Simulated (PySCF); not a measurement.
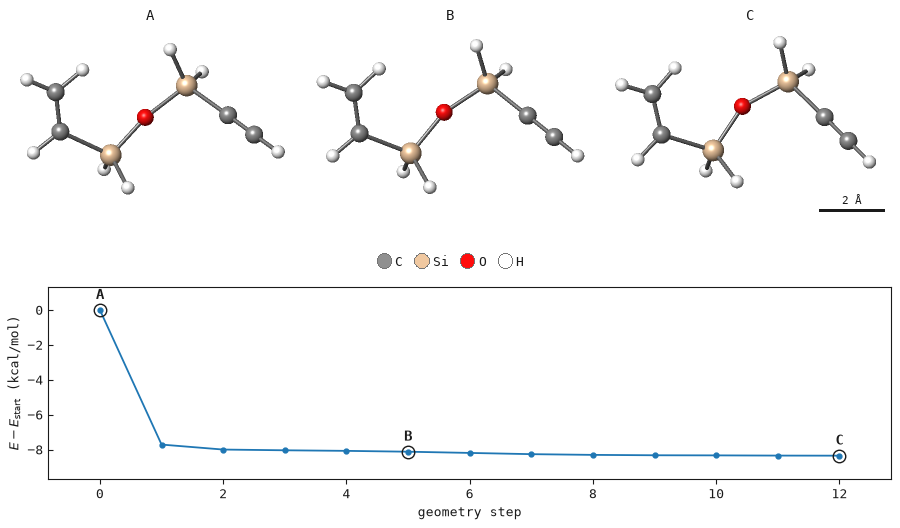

Frames of a relaxation of C₄H₈OSi₂, marked on the history of the run. The picture is a ball-and-stick view, seen face on.

The start comes from GFN2-xTB. Its atoms were then displaced at random by about 0.01 Å.

Method: PySCF 2.14.0, density-fitted response routines, PBE0-D3(BJ)/def2-SVP geometry optimisation, gas phase. 

### What happens along the run?

The energy falls by 8.35 kcal/mol in 12 geometry steps. The atom that moves furthest after the best rigid fit is an H atom (0.42 Å). Largest moves by element: H 0.42 Å, O 0.36 Å, C 0.27 Å, Si 0.17 Å. Among the contacts that change: O–Si 1.599 → 1.663 Å, C–C 1.171 → 1.217 Å, H–Si 1.454 → 1.495 Å, C–H 1.062 → 1.096 Å. Bond angles that change, for instance: Si–O–Si 162.1° → 146.9°, H–Si–H 114.1° → 108.4°, O–Si–H 104.5° → 108.8°. Among other motions, groups turn about O–Si by about 25°, O–Si by about 25°. Cost: 3.4 min on 1 thread of Arm Neoverse N1, on a shared host. From step 0 to 5: an H atom moves most (0.23 Å), energy −8.12 kcal/mol. From step 5 to 12: an H atom moves most (0.32 Å), energy −0.23 kcal/mol.

```csv
step,"E − E(0), kcal/mol"
0,0.00
1,-7.71
2,-8.00
3,-8.04
4,-8.07
5,-8.12
6,-8.19
7,-8.26
8,-8.30
9,-8.32
10,-8.33
11,-8.34
12,-8.35
```
